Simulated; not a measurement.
C$_{2}$H$_{8}$AlN···H$_{2}$

```yaml
atoms:
  - { symbol: Al, position_ang: [-0.0255, -1.5845, 0.3141] }
  - { symbol: H, position_ang: [-2.8345, -1.4206, 0.1149] }
  - { symbol: H, position_ang: [-0.0983, -2.5612, -0.9309] }
  - { symbol: H, position_ang: [-0.2686, -2.0128, 1.8196] }
  - { symbol: H, position_ang: [-2.5550, -0.7372, -0.0128] }
  - { symbol: N, position_ang: [0.4341, 0.1012, 0.0062] }
  - { symbol: C, position_ang: [0.5548, 1.1011, 1.0385] }
  - { symbol: C, position_ang: [0.7009, 0.6330, -1.3076] }
  - { symbol: H, position_ang: [1.5647, 1.5355, 1.0650] }
  - { symbol: H, position_ang: [-0.1497, 1.9318, 0.8839] }
  - { symbol: H, position_ang: [0.3514, 0.6695, 2.0214] }
  - { symbol: H, position_ang: [0.6058, -0.1464, -2.0674] }
  - { symbol: H, position_ang: [1.7168, 1.0480, -1.3774] }
  - { symbol: H, position_ang: [0.0031, 1.4427, -1.5675] }
```

The product side of a reaction path; geometry: PBE0-D4/def2-TZVP.

The calculation used an electronic-structure code, RKS PBE0-D4/def2-TZVPP.

### What will maps of the electron density and electron localisation function show?

C–N (1.44 Å): ρ at the midpoint is about 2 e/Å³; the ELF peaks at about 0.90 between the atoms, as expected for a covalent bond.
Al–N (1.77 Å): ρ at the midpoint is about 0.85 e/Å³; the ELF peaks at about 0.90 between the atoms: a polar covalent bond.
C–H (1.09 Å): the density is about 2 e/Å³ at the midpoint; the ELF climbs to about 1 towards the hydrogen, as it does in any bond to H; an ordinary covalent bond to hydrogen.
Al–H (1.58 Å): the density is about 0.56 e/Å³ at the midpoint; the ELF climbs to about 1 towards the hydrogen.

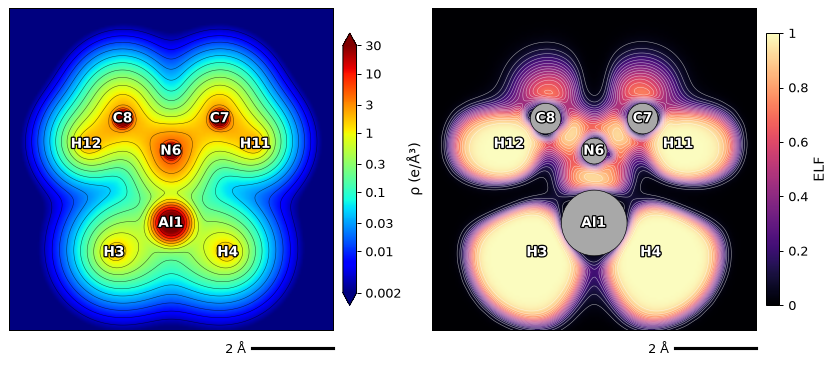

Computed electron density and electron localisation function on the plane of atoms H4, Al1 and N6, in this order. Grey discs cover the atomic cores in the ELF map. 

Timing: the PBE0-D4/def2-TZVPP run behind this (14 atoms in its input) took 2.3 s (wall time) on 4 threads of Intel Xeon Platinum 8488C. Launch command: `dft run in.yaml --threads 4 --pin off --events-out ev --progress --plain --max-ram 9574MiB`. The host was shared, so the time is rough. The program was a development build.
